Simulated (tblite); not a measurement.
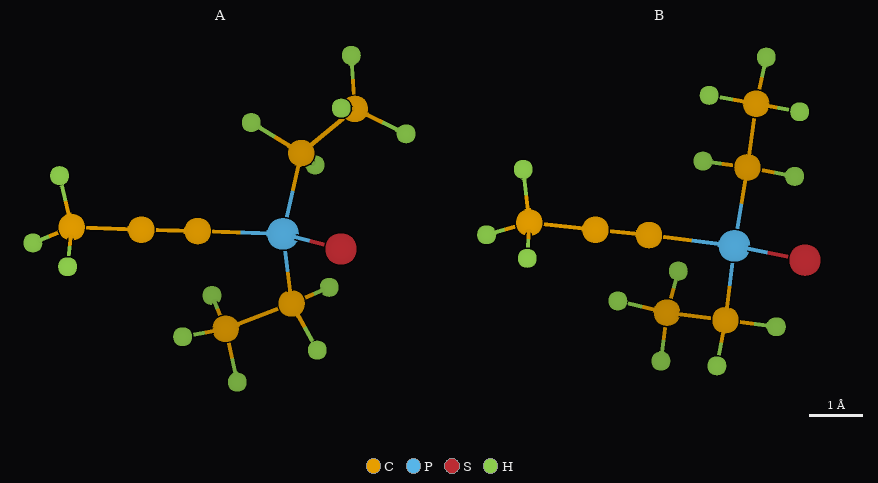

Two geometries of C₇H₁₃PS, drawn at one scale. One is the start of a relaxation, the other its converged end. Style: ball-and-stick. Shown at a tilt.

Level of theory: tblite 0.8.0, GFN2-xTB geometry optimisation, gas phase. 

> Which one is relaxed?

Structure B is the relaxed one. An H atom moves most after the best rigid fit: 1.45 Å. Largest moves by element: H 1.45 Å, C 0.73 Å, S 0.54 Å, P 0.34 Å. Among the contacts that change: P–S 1.747 → 1.940 Å, C–P 1.778 → 1.847 Å, C–P 1.804 → 1.849 Å, C–H 1.131 → 1.088 Å. Among the angles between lasting bonds that change: C–C–P 179.3° → 169.3°, C–P–C 112.1° → 103.3°, C–P–S 105.9° → 114.2°. Among other motions, groups turn about C–P by about 50°, C–P by about 35°. Over 199 geometry steps the energy falls by 169.6 kJ/mol. Cost: 1.9 s on 1 thread of Arm Neoverse V1, on a shared host.
